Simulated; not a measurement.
## Electronic structure of C$_{2}$H$_{5}$AlBN in real space

```xyz
10

B    -1.2530    0.5767   -1.4187
C    -0.1438    0.2428   -0.4788
C    -0.3150   -0.4713    0.7023
N     0.8209   -0.6735    1.4228
Al    1.6885    0.2649    0.0805
H    -2.3757    0.2170   -1.1617
H    -1.0762    1.1954   -2.4326
H    -1.2730   -0.8592    1.0617
H     0.7920   -1.1794    2.2897
H     3.2184    0.6355   -0.0622
```

Geometry: PBE0-D4/def2-TZVP.

Theory: RKS PBE0-D4/def2-TZVPP.

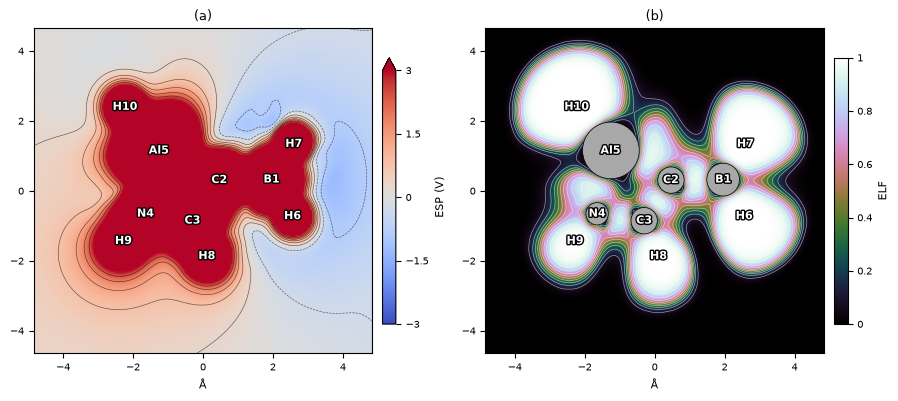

Figure 1. (a) molecular electrostatic potential; (b) ELF on the molecular plane. Grey discs cover the atomic cores in the ELF map.

Q: What do the fields say about this system?

A: The section cuts through B, C, N, Al and H sites. C–N (1.36 Å): the ELF peaks at about 0.90 between the atoms (a covalent bond). C–C (1.39 Å): the ELF peaks at about 0.95 between the atoms, as expected for a covalent bond. C–B (1.49 Å): the ELF peaks at about 0.95 between the atoms (a covalent bond). Al–N (1.85 Å): the ELF peaks at about 0.85 in the valence shell of N, 0.7 Å from its nucleus, and is about 0.60 at the midpoint. C–Al (1.92 Å): the ELF peaks at about 0.90 between the atoms (a shared but strongly polarised pair). In this plane, outside the dense part of the molecule, the potential is most negative (−1.2 V) near H6.

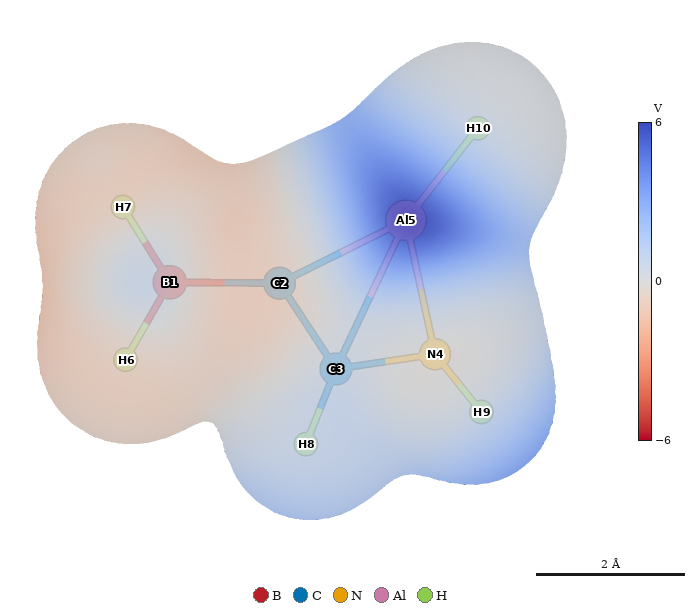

Figure 2. The electrostatic potential painted on the density surface at 0.004 e/bohr³, seen at a tilt; red is negative and blue positive.

Q: Where is the surface potential most negative and most positive?

A: The most negative region (about −1.2 V) lies over H6, the most positive (about +5.7 V) over Al5.

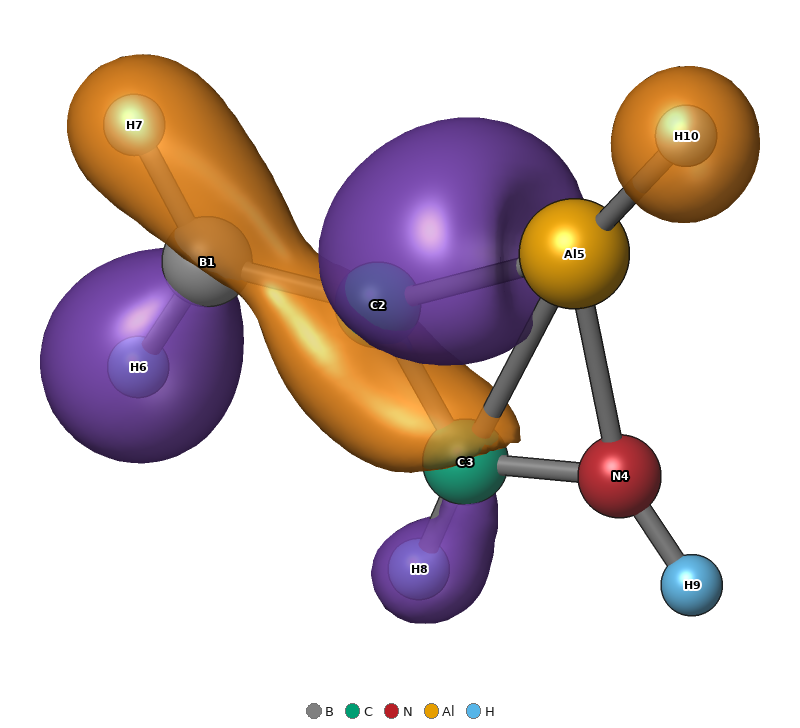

Figure 3. The HOMO−1 at ±0.15 Å⁻³ᐟ² (orange and purple are the two phases), seen at a tilt.

Q: Where does this orbital lie, and at what energy?

A: It lies mainly on C2 (about 30 %), Al5 (about 20 %), B1 (about 15 %), H6 (about 15 %), C3 (about 10 %) and H10 (about 5 %); it is symmetric in the molecular plane (an in-plane orbital: σ, lone-pair or in-plane π type). Its energy is −7.23 eV.

A run of the PBE0-D4/def2-TZVPP single point behind this (10 atoms in its input) needed 3.5 s of wall time on 2 threads of Arm Neoverse V2. The command was `dft run in.yaml --threads 2 --pin off --events-out ev --progress --plain --max-ram 4352MiB`. The host was shared, and the program was a development build.
